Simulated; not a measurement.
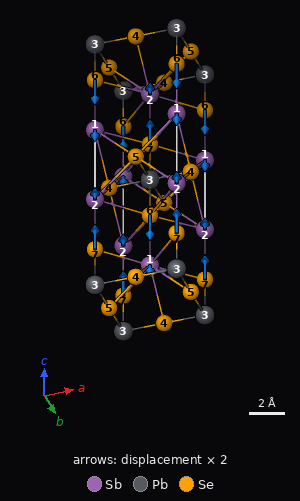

A relaxation of a crystal of Sb2PbSe4 (built on the K2MgH4-139 type type). The starting structure is drawn; blue arrows show the displacements (the part carried along by the change of the cell is left out), 2 times their true length.

A ball-and-stick model of the conventional cell (2 times the calculation's cell), seen from a free direction. Lengths and directions refer to the drawn axes.

Method: DFT, PBEsol, plane waves, PAW. Set-up: plane-wave cutoff 420 eV; k-point mesh 6 × 6 × 6; occupations fermi dirac; smearing width 0.03 eV; no spin polarisation; cell and atoms relaxed; force threshold 0.01 eV/Å; at most 120 steps.

> Which element moves most?

Selenium: up to 0.92 Å, against 0.45 Å for antimony.

> What did the optimiser do to the structure, and how much energy did it gain?

After 12 accepted moves (15 points after the start) the energy has fallen by 619 meV per atom. Largest force component: 3 eV/Å at the start, 0.003 eV/Å at the end. The pressure goes from 0.72 to 0.02 GPa. The line search rejected the trial step at point 8 of the run. The SCF was repeated twice at an unchanged geometry on a basis and grid sized afresh for the cell, which shifted the energy by 1.2 meV per atom at most. The largest moves relative to the cell, 0.92 Å, are those of Se6 and Se7. Se7 goes along +c. Largest moves by element: Se 0.92 Å, Sb 0.45 Å. Pb stays in place. The drawn cell changes as follows: a = b 5.065 → 5.692 Å (+12.4 %), c 17.125 → 13.754 Å (−19.7 %); the volume changes by +1.4 %. Among the contacts that change: Sb1–Se6 3.562 → 2.388 Å, Sb1–Se7 3.583 → 4.268 Å, Pb3–Se6 2.535 → 2.955 Å, Pb3–Se4 2.533 → 2.846 Å. The space group stays I4/mmm (No. 139). The run took 4 min on 4 threads of Intel(R) Xeon(R) Processor @ 2.50GHz (Skylake/Cascade Lake), on a shared host, peak memory 0.92 GiB.
